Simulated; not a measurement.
# SiC: how the settings move a single-point run

How sensitive is a single-point run of SiC to its settings? A reference run comes first, then five runs with altered input. The cell is built on a prototype (CsCl type) and needn't be the phase found in nature.

Computed with an electronic-structure code (reference: DFT, HSE06, plane waves, PAW, unless a step's input says otherwise).

3 further runs of the same task are left out: 3 that didn't finish.

## 1. The starting structure

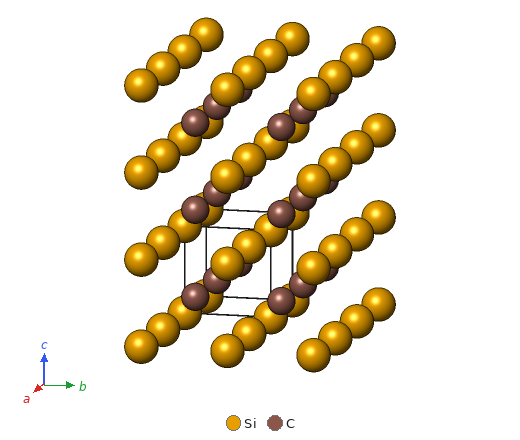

Start, viewed slightly off an axis; silicon amber, carbon brown. 3×2×3 cells are drawn. Atoms on the faces are drawn again on the opposite ones.

As a file:

```cif
data_structure
_symmetry_space_group_name_H-M 'Pm-3m'
_symmetry_Int_Tables_number 221
_cell_length_a 2.6201
_cell_length_b 2.6201
_cell_length_c 2.6201
_cell_angle_alpha 90.000
_cell_angle_beta 90.000
_cell_angle_gamma 90.000
_cell_volume 17.99
loop_
_atom_site_label
_atom_site_type_symbol
_atom_site_symmetry_multiplicity
_atom_site_Wyckoff_symbol
_atom_site_fract_x
_atom_site_fract_y
_atom_site_fract_z
_atom_site_occupancy
Si1 Si 1 a 0.00000 0.00000 0.00000 1
C1 C 1 b 0.50000 0.50000 0.50000 1
```

## 2. Reference

The input, input.yaml:

```yaml
crystal:
  lattice:
    - [2.6201228651, 0.0, 0.0]
    - [0.0, 2.6201228651, 0.0]
    - [0.0, 0.0, 2.6201228651]
  atoms:
    - { symbol: Si, position: [0.0, 0.0, 0.0] }
    - { symbol: C, position: [0.5, 0.5, 0.5] }
kpoints:
  mp_grid: { grid: [4, 4, 4] }
hamiltonian:
  xc: hse06
scf:
  occupations: { method: fermi_dirac, width: 0.02 }
  n_extra_bands: 4
output:
  forces: true
  stress: true
  eigenvalues: true
```

Command:

```bash
$ dft run input.yaml --threads 4 --pin off --max-ram 3686MiB --backend cpu --events-out ev --progress --plain --runs-dir out
```

Standard output (excerpt; [...] marks lines left out):

```text
Warning: output.stress: scf.convergence.dr2_threshold = 1e-7 eV (the SCF's general default) is looser than the 2e-10 eV advised for a printed stress (1e-10 eV for each atom of the cell: 2). What an SCF threshold leaves in a stress goes as its square root, and in the free energy as the [...]
Warning: output.stress: scf.exx.energy_threshold = 1e-6 eV is looser than the 2e-8 eV advised for a stress under a hybrid functional (1e-8 eV for each atom of the cell: 2). Every SCF of the exchange loop can meet its threshold on dr2 while the loop round them stops early: no threshold on [...]
Warning: RAYON_NUM_THREADS=4 ignored (pool sized by the plan → 4); use --threads N
scf.n_extra_bands = 4 over 4 filled bands (N_el = 8.0): the run solves 8 bands
[...]
Pseudopotentials: kind: paw
Pseudopotential: Si, paw, valence charge 4, recommended cutoff 420 eV (normal), Si.paw
Pseudopotential: C, paw, valence charge 4, recommended cutoff 420 eV (normal), C.paw
Functional definition: HSE06
[...]
Crystal: 2 atoms, lattice volume = 17.987 Å³
Basis set: ecut = 420 eV, 365 PW (Γ), exchange–correlation on 36×36×36 points (8 copies of the dense FFT grid, shifted against one another)
Bands: 8, of which v1, the nominal top of the filled ones, is band 4 counted from 1 (3 counted from 0)
Symmetry: 48 space group operations
Space group: Pm-3m (ITA 221), of the structure as read, at distance tolerance 2.6e-5 Å
k-points: 10 of 64
[...]
SCF iter   1: F=—  HF=-882.840855 eV  |F-HF|=—  |Δ(HF+E_count)|=         —  Δρ=6.01e-3  dr2=7.03e-3  ethr=1.77e-3  ⟨swp⟩=5.2  Hψ=340  notcnv=0
[...]
Frozen-core exchange: fock
[...]
SCF 2 stopped early in 5 iterations: F = -882.895358 eV  dr2 = 1.59e-6
hybrid outer 1: dexx = +2.965e-3 eV, tail = 5.43e-6 eV
[...]
Frozen-core exchange: fock
[...]
SCF iter   3: F=-882.895416 eV  HF=-882.895416 eV  |F-HF|=2.93e-9  |Δ(HF+E_count)|=   3.76e-6  Δρ=5.65e-6  dr2=5.46e-9  ethr=3.83e-11  ⟨swp⟩=4.0  Hψ=221  notcnv=0
[...]
hybrid outer 2: dexx = +1.891e-7 eV, tail = 1.24e-8 eV, Δε = 2.05e-3 eV (about 1.02e-4 eV left of the loop's levels)
hybrid SCF converged: 2 outer / 8 inner (+6 warm-up), last move |dexx| = 1.89e-7 eV, tail = 1.24e-8 eV
Stability not checked: this state was not tested for a lower state beside it, because the functional holds exact exchange (a hybrid, or Hartree-Fock), whose exchange loop this test does not read (fock_operator; see scf.lower_state_search)
Free energy (F): -882.895416 eV
Frozen-core exchange: fock
[...]
E sigma→0 (E₀):  -882.893308 eV
Entropy (-TS):   -0.004218 eV (-2.109 meV/atom)
Fermi energy:    13.631457 eV
[...]
--- Forces (eV/Å), atoms counted from 1 ---
  atom   1  Si     0.00000000    -0.00000000     0.00000000
  atom   2  C      0.00000000    -0.00000000     0.00000000
[...]
--- Stress (GPa, compression-positive) ---
       -4.401811       0.000000       0.000000
        0.000000      -4.401811       0.000000
        0.000000       0.000000      -4.401811
  P = ⅓ Tr σ = -4.4018 GPa (-44.018 kbar)
--- Band table (eV; the first three rows and the last of 10) ---
  k-point 0: bands = ["-6.8842", "11.5676", "11.5676", "11.5676", "15.4006", "18.5541", "18.5541", "27.6603"]
[...]
```

Run time: 3.1 s. Hardware: 4 threads of Arm Neoverse N1, shared host; peak memory 0.4 GiB.

## 3. Changing settings: mp_grid.grid [6, 6, 6], xc r2scan, ecutwfc 500

input.yaml, as its differences from that of step 2:

```diff
@@ -9,5 +9,5 @@
 kpoints:
-  mp_grid: { grid: [4, 4, 4] }
+  mp_grid: { grid: [6, 6, 6] }
 hamiltonian:
-  xc: hse06
+  xc: r2scan
 scf:
@@ -19 +19,3 @@
   eigenvalues: true
+basis:
+  ecutwfc: 500
```

Command:

```bash
$ dft run input.yaml --threads 4 --pin off --max-ram 3686MiB --backend cpu --events-out ev --progress --plain --runs-dir out
```

Standard output (excerpt; [...] marks lines left out):

```text
Warning: RAYON_NUM_THREADS=4 ignored (pool sized by the plan → 4); use --threads N
scf.n_extra_bands = 4 over 4 filled bands (N_el = 8.0): the run solves 8 bands
[...]
[... 1 set-up line as earlier in the session ...]
Pseudopotential: Si, paw, valence charge 4, recommended cutoff 500 eV (meta_gga), Si.paw
Pseudopotential: C, paw, valence charge 4, recommended cutoff 500 eV (meta_gga), C.paw
Functional definition: r2SCAN
[...]
Crystal: 2 atoms, lattice volume = 17.987 Å³
Basis set: ecut = 500 eV, 461 PW (Γ), exchange–correlation on 80×80×80 points (64 copies of the dense FFT grid, shifted against one another)
Bands: 8, of which v1, the nominal top of the filled ones, is band 4 counted from 1 (3 counted from 0)
[... 2 set-up lines as earlier in the session ...]
k-points: 20 of 216
[...]
SCF iter   1: F=—  HF=-886.661068 eV  |F-HF|=—  |Δ(HF+E_count)|=         —  Δρ=1.55e-2  dr2=3.94e-2  dr2_τ=3.92e-2  ethr=1.77e-3  ⟨swp⟩=5.8  Hψ=1250  notcnv=0
[...]
SCF iter   6: F=-886.696630 eV  HF=-886.696630 eV  |F-HF|=2.45e-9  |Δ(HF+E_count)|=   1.42e-7  Δρ=7.36e-6  dr2=1.05e-8  dr2_τ=3.64e-10  ethr=9.23e-10  ⟨swp⟩=2.8  Hψ=598  notcnv=0
[...]
SCF converged after 6 iterations
Free energy (F): -886.696630 eV
[...]
E sigma→0 (E₀):  -886.695955 eV
Entropy (-TS):   -0.001349 eV (-0.674 meV/atom)
Fermi energy:    13.039560 eV
[...]
--- Forces (eV/Å), atoms counted from 1 ---
  atom   1  Si    -0.00000000    -0.00000000    -0.00000000
  atom   2  C      0.00000000     0.00000000    -0.00000000
[...]
--- Stress (GPa, compression-positive) ---
       -0.409998       0.000000       0.000000
        0.000000      -0.409998       0.000000
       -0.000000       0.000000      -0.409998
  P = ⅓ Tr σ = -0.4100 GPa (-4.100 kbar)
--- Band table (eV; the first three rows and the last of 20) ---
  k-point 0: bands = ["-5.7554", "11.9216", "11.9216", "11.9216", "15.1438", "18.2767", "18.2767", "27.2485"]
[...]
```

Run time: 0.83 s. Hardware: 4 threads of Arm Neoverse N1, shared host; peak memory 0.28 GiB.

A change of functional puts the total energy on another scale; the pressure goes from -4.4 to -0.4 GPa. The k-point mesh and cutoff changed too. Cost: 6 SCF cycles against 14, 0.83 s against 3.1 s.

## 4. Variant: exchange pbe, correlation pbe, coeff 0.4

input.yaml, as its differences from that of step 2:

```diff
@@ -11,3 +11,3 @@
 hamiltonian:
-  xc: hse06
+  xc: { exchange: pbe, correlation: pbe, exx: { coeff: 0.4 } }
 scf:
```

Command:

```bash
$ dft run input.yaml --threads 4 --pin off --max-ram 3686MiB --backend cpu --events-out ev --progress --plain --runs-dir out
```

Standard output (excerpt; [...] marks lines left out):

```text
Warning: output.stress: scf.convergence.dr2_threshold = 1e-7 eV (the SCF's general default) is looser than the 2e-10 eV advised for a printed stress (1e-10 eV for each atom of the cell: 2). What an SCF threshold leaves in a stress goes as its square root, and in the free energy as the [...]
Warning: output.stress: scf.exx.energy_threshold = 1e-6 eV is looser than the 2e-8 eV advised for a stress under a hybrid functional (1e-8 eV for each atom of the cell: 2). Every SCF of the exchange loop can meet its threshold on dr2 while the loop round them stops early: no threshold on [...]
Warning: RAYON_NUM_THREADS=4 ignored (pool sized by the plan → 4); use --threads N
scf.n_extra_bands = 4 over 4 filled bands (N_el = 8.0): the run solves 8 bands
[...]
[... 3 set-up lines as earlier in the session ...]
Functional definition: unnamed
[...]
Crystal: 2 atoms, lattice volume = 17.987 Å³
Basis set: ecut = 420 eV, 365 PW (Γ), exchange–correlation on 36×36×36 points (8 copies of the dense FFT grid, shifted against one another)
[...]
Frozen-core exchange: fock
[...]
SCF iter   8: F=-883.228924 eV  HF=-883.228924 eV  |F-HF|=5.12e-12  |Δ(HF+E_count)|=   5.10e-9  Δρ=1.79e-7  dr2=7.77e-10  ethr=1.00e-12  ⟨swp⟩=4.1  Hψ=196  notcnv=0
[...]
hybrid outer 3: dexx = +1.381e-7 eV, tail = 2.14e-8 eV, Δε = 1.26e-3 eV (about 4.52e-5 eV left of the loop's levels)
hybrid SCF converged: 3 outer / 18 inner (+6 warm-up), last move |dexx| = 1.38e-7 eV, tail = 2.14e-8 eV
Stability not checked: this state was not tested for a lower state beside it, because the functional holds exact exchange (a hybrid, or Hartree-Fock), whose exchange loop this test does not read (fock_operator; see scf.lower_state_search)
Free energy (F): -883.228924 eV
Frozen-core exchange: fock
[...]
E sigma→0 (E₀):  -883.226816 eV
Entropy (-TS):   -0.004218 eV (-2.109 meV/atom)
Fermi energy:    13.291483 eV
[...]
--- Forces (eV/Å), atoms counted from 1 ---
  atom   1  Si    -0.00000000     0.00000000    -0.00000000
  atom   2  C      0.00000000    -0.00000000    -0.00000000
[...]
--- Stress (GPa, compression-positive) ---
       -8.391532      -0.000000       0.000000
       -0.000000      -8.391532       0.000000
        0.000000       0.000000      -8.391532
  P = ⅓ Tr σ = -8.3915 GPa (-83.915 kbar)
--- Band table (eV; the first three rows and the last of 10) ---
  k-point 0: bands = ["-8.9444", "10.5905", "10.5905", "10.5905", "16.2666", "19.4497", "19.4497", "29.1796"]
[...]
```

It took 3.5 s on 4 threads of Arm Neoverse N1, shared host; peak memory 0.4 GiB.

A change of functional puts the total energy on another scale; the pressure goes from -4.4 to -8.4 GPa. At this fixed cell a lower pressure means that this functional prefers a smaller volume than the reference.

## 5. Variant: exchange pbe, correlation pbe, coeff 0.75, omega 0.2078

input.yaml, as its differences from that of step 2:

```diff
@@ -11,3 +11,6 @@
 hamiltonian:
-  xc: hse06
+  xc:
+    exchange: pbe
+    correlation: pbe
+    exx: { coeff: 0.75, omega: 0.2078 }
 scf:
```

Command:

```bash
$ dft run input.yaml --threads 4 --pin off --max-ram 3686MiB --backend cpu --events-out ev --progress --plain --runs-dir out
```

Standard output (excerpt; [...] marks lines left out):

```text
Warning: output.stress: scf.convergence.dr2_threshold = 1e-7 eV (the SCF's general default) is looser than the 2e-10 eV advised for a printed stress (1e-10 eV for each atom of the cell: 2). What an SCF threshold leaves in a stress goes as its square root, and in the free energy as the [...]
Warning: output.stress: scf.exx.energy_threshold = 1e-6 eV is looser than the 2e-8 eV advised for a stress under a hybrid functional (1e-8 eV for each atom of the cell: 2). Every SCF of the exchange loop can meet its threshold on dr2 while the loop round them stops early: no threshold on [...]
Warning: RAYON_NUM_THREADS=4 ignored (pool sized by the plan → 4); use --threads N
scf.n_extra_bands = 4 over 4 filled bands (N_el = 8.0): the run solves 8 bands
[...]
[... 4 set-up lines as earlier in the session ...]
[...]
Crystal: 2 atoms, lattice volume = 17.987 Å³
Basis set: ecut = 420 eV, 365 PW (Γ), exchange–correlation on 36×36×36 points (8 copies of the dense FFT grid, shifted against one another)
[...]
Frozen-core exchange: fock
[...]
SCF iter  11: F=-883.163070 eV  HF=-883.163070 eV  |F-HF|=3.98e-9  |Δ(HF+E_count)|=  4.35e-10  Δρ=4.45e-6  dr2=5.12e-9  ethr=1.00e-12  ⟨swp⟩=4.4  Hψ=209  notcnv=0
[...]
hybrid outer 3: dexx = +1.804e-6 eV, tail = 1.89e-8 eV, Δε = 6.06e-3 eV (about 2.33e-4 eV left of the loop's levels)
hybrid SCF converged: 3 outer / 21 inner (+6 warm-up), last move |dexx| = 1.80e-6 eV, tail = 1.89e-8 eV
Stability not checked: this state was not tested for a lower state beside it, because the functional holds exact exchange (a hybrid, or Hartree-Fock), whose exchange loop this test does not read (fock_operator; see scf.lower_state_search)
Free energy (F): -883.163070 eV
Frozen-core exchange: fock
[...]
E sigma→0 (E₀):  -883.160962 eV
Entropy (-TS):   -0.004218 eV (-2.109 meV/atom)
Fermi energy:    13.388466 eV
[...]
--- Forces (eV/Å), atoms counted from 1 ---
  atom   1  Si    -0.00000000    -0.00000000    -0.00000000
  atom   2  C      0.00000000    -0.00000000     0.00000000
[...]
--- Stress (GPa, compression-positive) ---
      -14.165230       0.000000       0.000000
        0.000000     -14.165230       0.000000
        0.000000       0.000000     -14.165230
  P = ⅓ Tr σ = -14.1652 GPa (-141.652 kbar)
--- Band table (eV; the first three rows and the last of 10) ---
  k-point 0: bands = ["-11.3882", "10.5239", "10.5239", "10.5239", "16.3368", "19.6519", "19.6519", "30.5731"]
[...]
```

Run time: 3.8 s. Hardware: 4 threads of Arm Neoverse N1, shared host; peak memory 0.4 GiB.

Total energies don't compare across a change of functional; the pressure goes from -4.4 to -14.2 GPa. At this fixed cell a lower pressure means that this functional prefers a smaller volume than the reference.

## 6. Changed: exchange pbe, correlation pbe, coeff 0.4, omega 0.3

input.yaml, as its differences from that of step 2:

```diff
@@ -11,3 +11,3 @@
 hamiltonian:
-  xc: hse06
+  xc: { exchange: pbe, correlation: pbe, exx: { coeff: 0.4, omega: 0.3 } }
 scf:
```

Command:

```bash
$ dft run input.yaml --threads 4 --pin off --max-ram 3686MiB --backend cpu --events-out ev --progress --plain --runs-dir out
```

Standard output (excerpt; [...] marks lines left out):

```text
Warning: output.stress: scf.convergence.dr2_threshold = 1e-7 eV (the SCF's general default) is looser than the 2e-10 eV advised for a printed stress (1e-10 eV for each atom of the cell: 2). What an SCF threshold leaves in a stress goes as its square root, and in the free energy as the [...]
Warning: output.stress: scf.exx.energy_threshold = 1e-6 eV is looser than the 2e-8 eV advised for a stress under a hybrid functional (1e-8 eV for each atom of the cell: 2). Every SCF of the exchange loop can meet its threshold on dr2 while the loop round them stops early: no threshold on [...]
Warning: RAYON_NUM_THREADS=4 ignored (pool sized by the plan → 4); use --threads N
scf.n_extra_bands = 4 over 4 filled bands (N_el = 8.0): the run solves 8 bands
[...]
[... 4 set-up lines as earlier in the session ...]
[...]
Crystal: 2 atoms, lattice volume = 17.987 Å³
Basis set: ecut = 420 eV, 365 PW (Γ), exchange–correlation on 36×36×36 points (8 copies of the dense FFT grid, shifted against one another)
[...]
Frozen-core exchange: fock
[...]
SCF iter   5: F=-882.965260 eV  HF=-882.965260 eV  |F-HF|=5.77e-10  |Δ(HF+E_count)|=   1.87e-7  Δρ=3.44e-6  dr2=8.76e-9  ethr=9.47e-12  ⟨swp⟩=4.5  Hψ=245  notcnv=0
[...]
hybrid outer 2: dexx = +2.044e-7 eV, tail = 2.60e-8 eV, Δε = 8.05e-4 eV (about 3.78e-5 eV left of the loop's levels)
hybrid SCF converged: 2 outer / 11 inner (+6 warm-up), last move |dexx| = 2.04e-7 eV, tail = 2.60e-8 eV
Stability not checked: this state was not tested for a lower state beside it, because the functional holds exact exchange (a hybrid, or Hartree-Fock), whose exchange loop this test does not read (fock_operator; see scf.lower_state_search)
Free energy (F): -882.965260 eV
Frozen-core exchange: fock
[...]
E sigma→0 (E₀):  -882.963151 eV
Entropy (-TS):   -0.004218 eV (-2.109 meV/atom)
Fermi energy:    13.630922 eV
[...]
--- Forces (eV/Å), atoms counted from 1 ---
  atom   1  Si    -0.00000000    -0.00000000    -0.00000000
  atom   2  C      0.00000000    -0.00000000    -0.00000000
[...]
--- Stress (GPa, compression-positive) ---
       -6.639826       0.000000       0.000000
       -0.000000      -6.639826       0.000000
        0.000000       0.000000      -6.639826
  P = ⅓ Tr σ = -6.6398 GPa (-66.398 kbar)
--- Band table (eV; the first three rows and the last of 10) ---
  k-point 0: bands = ["-7.8956", "11.4949", "11.4949", "11.4949", "15.4885", "18.7065", "18.7065", "28.2633"]
[...]
```

Run time: 3.4 s. Hardware: 4 threads of Arm Neoverse N1, shared host; peak memory 0.4 GiB.

After a change of functional the difference of the totals has no physical meaning; the pressure goes from -4.4 to -6.6 GPa. At this fixed cell a lower pressure means that this functional prefers a smaller volume than the reference.

## 7. Changed: mixing.beta 0.05

input.yaml, as its differences from that of step 2:

```diff
@@ -15,2 +15,4 @@
   n_extra_bands: 4
+  mixing: { beta: 0.05 }
+  max_iter: 70
 output:
```

Command:

```bash
$ dft run input.yaml --threads 4 --pin off --max-ram 3686MiB --backend cpu --events-out ev --progress --plain --runs-dir out
```

Standard output (excerpt; [...] marks lines left out):

```text
Warning: output.stress: scf.convergence.dr2_threshold = 1e-7 eV (the SCF's general default) is looser than the 2e-10 eV advised for a printed stress (1e-10 eV for each atom of the cell: 2). What an SCF threshold leaves in a stress goes as its square root, and in the free energy as the [...]
Warning: output.stress: scf.exx.energy_threshold = 1e-6 eV is looser than the 2e-8 eV advised for a stress under a hybrid functional (1e-8 eV for each atom of the cell: 2). Every SCF of the exchange loop can meet its threshold on dr2 while the loop round them stops early: no threshold on [...]
Warning: RAYON_NUM_THREADS=4 ignored (pool sized by the plan → 4); use --threads N
scf.n_extra_bands = 4 over 4 filled bands (N_el = 8.0): the run solves 8 bands
[...]
[... 4 set-up lines as earlier in the session ...]
[...]
Crystal: 2 atoms, lattice volume = 17.987 Å³
Basis set: ecut = 420 eV, 365 PW (Γ), exchange–correlation on 36×36×36 points (8 copies of the dense FFT grid, shifted against one another)
[...]
Frozen-core exchange: fock
[...]
SCF iter   5: F=-882.895416 eV  HF=-882.895416 eV  |F-HF|=1.20e-9  |Δ(HF+E_count)|=   1.13e-8  Δρ=3.47e-6  dr2=3.89e-9  ethr=1.06e-10  ⟨swp⟩=2.9  Hψ=144  notcnv=0
[...]
hybrid outer 2: dexx = +2.009e-7 eV, tail = 9.19e-9 eV, Δε = 1.80e-3 eV (about 7.54e-5 eV left of the loop's levels)
hybrid SCF converged: 2 outer / 10 inner (+8 warm-up), last move |dexx| = 2.01e-7 eV, tail = 9.19e-9 eV
Stability not checked: this state was not tested for a lower state beside it, because the functional holds exact exchange (a hybrid, or Hartree-Fock), whose exchange loop this test does not read (fock_operator; see scf.lower_state_search)
Free energy (F): -882.895416 eV
Frozen-core exchange: fock
[...]
E sigma→0 (E₀):  -882.893308 eV
Entropy (-TS):   -0.004218 eV (-2.109 meV/atom)
Fermi energy:    13.631456 eV
[...]
--- Forces (eV/Å), atoms counted from 1 ---
  atom   1  Si    -0.00000000     0.00000000    -0.00000000
  atom   2  C     -0.00000000    -0.00000000     0.00000000
[...]
--- Stress (GPa, compression-positive) ---
       -4.401617       0.000000       0.000000
        0.000000      -4.401617       0.000000
        0.000000       0.000000      -4.401617
  P = ⅓ Tr σ = -4.4016 GPa (-44.016 kbar)
--- Band table (eV; the first three rows and the last of 10) ---
  k-point 0: bands = ["-6.8842", "11.5676", "11.5676", "11.5676", "15.4006", "18.5541", "18.5541", "27.6603"]
[...]
```

It took 3.2 s on 4 threads of Arm Neoverse N1, shared host; peak memory 0.4 GiB.

With the changed mixing the energy agrees within 0.5 meV/atom. Cost: 18 SCF cycles against 14.

## 8. Comparison

```
                                                       run     ending   energy change  pressure (GPa)  gap (eV)  force (eV/Å)  cycles    time
                                                 reference  converged               0            -4.4      0.00          0.00      14   3.1 s
         1: mp_grid.grid [6, 6, 6], xc r2scan, ecutwfc 500  converged  not comparable            -0.4      0.00          0.00       6  0.83 s
               2: exchange pbe, correlation pbe, coeff 0.4  converged  not comparable            -8.4      0.00          0.00      24   3.5 s
3: exchange pbe, correlation pbe, coeff 0.75, omega 0.2078  converged  not comparable           -14.2      0.00          0.00      27   3.8 s
    4: exchange pbe, correlation pbe, coeff 0.4, omega 0.3  converged  not comparable            -6.6      0.00          0.00      17   3.4 s
                                       5: mixing.beta 0.05  converged    0.0 meV/atom            -4.4      0.00          0.00      18   3.2 s
```

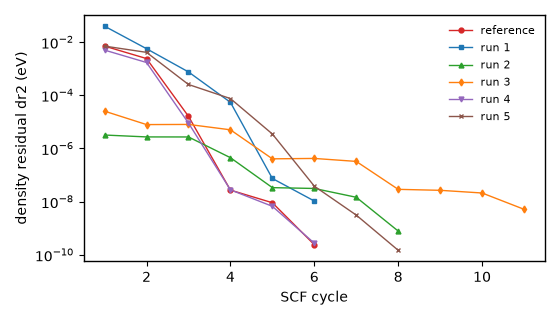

Residual by cycle in the longest SCF loop of each run; runs are numbered as in the table.

**Reading.** «mixing.beta 0.05» leaves the energy as it was. Of the variants the dearest is «exchange pbe, correlation pbe, coeff 0.75, omega 0.2078» (3.8 s), the cheapest «mp_grid.grid [6, 6, 6], xc r2scan, ecutwfc 500» (0.83 s), on a shared host.
